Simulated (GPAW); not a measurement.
# Eigenchannels: Zr chain with one N atom in line

The transmission of a Zr chain with one N atom in line is taken apart here into eigenchannels, independent ways through the junction (PBE in GPAW, DZP basis). They are numbered by size at each energy, so that one number can stand for different waves at different energies. At some energies further channels pass something, which are left out here. The atoms stand where they were built, without relaxation. Both spins are treated alike.

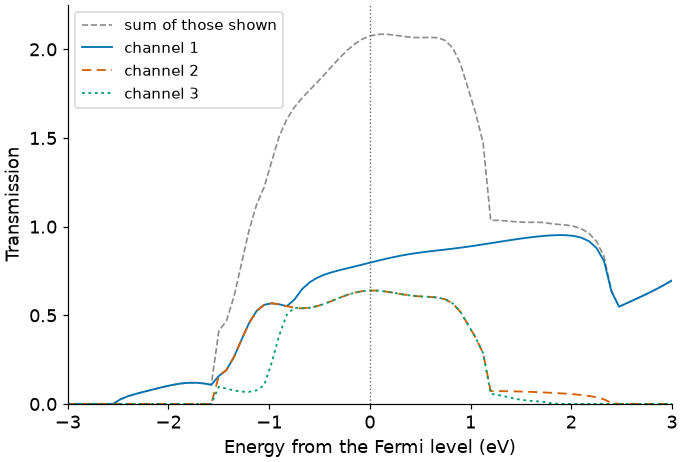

At the Fermi level channel 1, channel 2 and channel 3 pass 0.80, 0.64 and 0.64 of an electron wave for each spin. In this window channel 2 passes more than a tenth only between −1.50 and 1.12 eV. The leads are straight, evenly spaced chains, which a free chain of such atoms needn't be.

Unless a measurement is named, the values are calculated.

The run (GPAW, transmission, PBE, LCAO, Zr12N, 13 atoms, k-mesh 1×1×3, basis dzp, transverse mesh 1×1) took 2.9 min on 1 thread of Arm Neoverse V2, shared host.
